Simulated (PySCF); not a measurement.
## Electronic structure of C$_{5}$H$_{9}$NOSi (SMILES NCc1coc([SiH3])c1) in real space

```yaml
atoms:
  - { symbol: N, position_ang: [-3.0434, 0.3937, 0.3408] }
  - { symbol: C, position_ang: [-2.1607, -0.7635, 0.4423] }
  - { symbol: C, position_ang: [-0.7298, -0.4653, 0.1084] }
  - { symbol: C, position_ang: [-0.1736, -0.3514, -1.1348] }
  - { symbol: O, position_ang: [1.1199, -0.0114, -1.0542] }
  - { symbol: C, position_ang: [1.4338, 0.1082, 0.2599] }
  - { symbol: Si, position_ang: [3.1918, 0.5827, 0.6957] }
  - { symbol: C, position_ang: [0.3201, -0.1584, 1.0098] }
  - { symbol: H, position_ang: [-2.7176, 1.1330, 0.9555] }
  - { symbol: H, position_ang: [-3.0295, 0.7576, -0.6068] }
  - { symbol: H, position_ang: [-2.5482, -1.5309, -0.2338] }
  - { symbol: H, position_ang: [-2.2259, -1.1382, 1.4670] }
  - { symbol: H, position_ang: [-0.5878, -0.4973, -2.1137] }
  - { symbol: H, position_ang: [3.6014, -0.2111, 1.8553] }
  - { symbol: H, position_ang: [3.2501, 2.0079, 1.0352] }
  - { symbol: H, position_ang: [4.0304, 0.3024, -0.4670] }
  - { symbol: H, position_ang: [0.2622, -0.1459, 2.0799] }
```

Geometry: GFN2-xTB.

Method: CAM-B3LYP/def2-SVPD, SCF density, gas phase in PySCF.

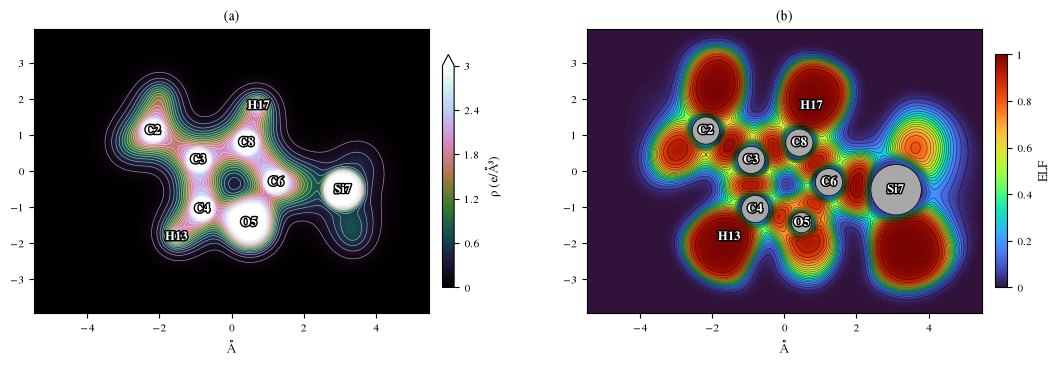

Figure 1. (a) total electron density; (b) ELF on the plane of atoms C4, C3 and C8. Grey discs cover the atomic cores in the ELF map.

**Describe what can be read from this map.**

Atoms in the plane: C, O, Si and H. C–O (1.34 Å): ρ is about 2.4 e/Å³ halfway; the ELF peaks at about 0.90 between the atoms; a shared but strongly polarised pair. C–C (1.37 Å): ρ is about 2.2 e/Å³ halfway; the ELF peaks at about 0.95 between the atoms, as expected for localised, covalent bonding. C–Si (1.87 Å): ρ is about 0.97 e/Å³ halfway; the ELF peaks at about 1 between the atoms; a shared electron pair. C–C (1.42 Å): the density is about 2 e/Å³ at the midpoint; the ELF peaks at about 0.95 between the atoms: localised, covalent bonding. C–C (1.50 Å): ρ at the midpoint is about 1.8 e/Å³; the ELF peaks at about 0.95 between the atoms: localised, covalent bonding. The ELF also peaks beside O5, away from the bonds: lone-pair regions.

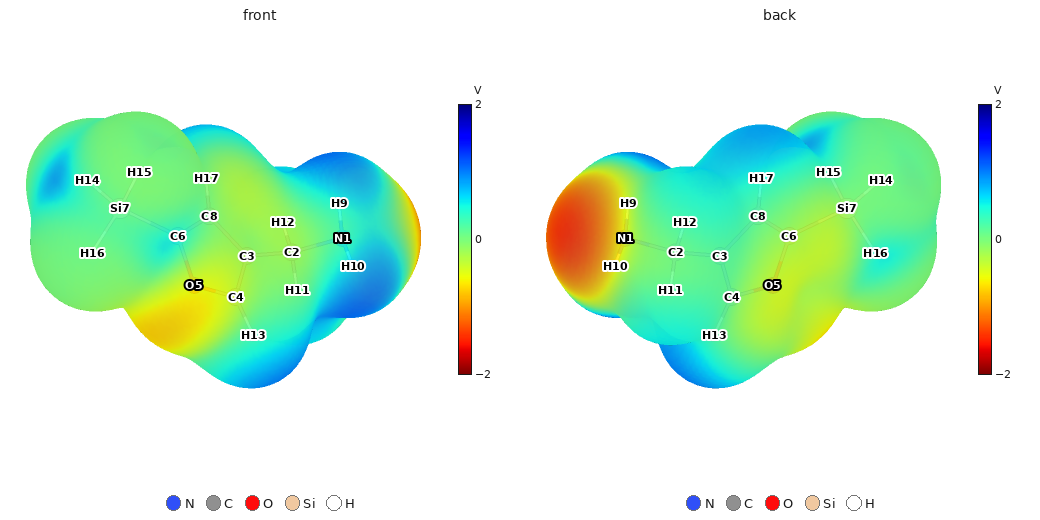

Figure 2. The electrostatic potential painted on the density surface at 0.001 e/bohr³, seen from the front and from behind; the colour scale runs from red (negative) to blue (positive).

**Describe the electrostatic potential map.**

The most negative region (about −1.5 V) lies over N1, the most positive (about +1.1 V) over H9 and H10. N1 is a likely acceptor of a hydrogen bond.

Run time: the TDDFT CAM-B3LYP/def2-SVPD run behind this (17 atoms in its input) took 83 s of wall time on one thread of Arm Neoverse V1, with a peak memory of 1 GiB. The host was shared with other jobs, which can slow a run.
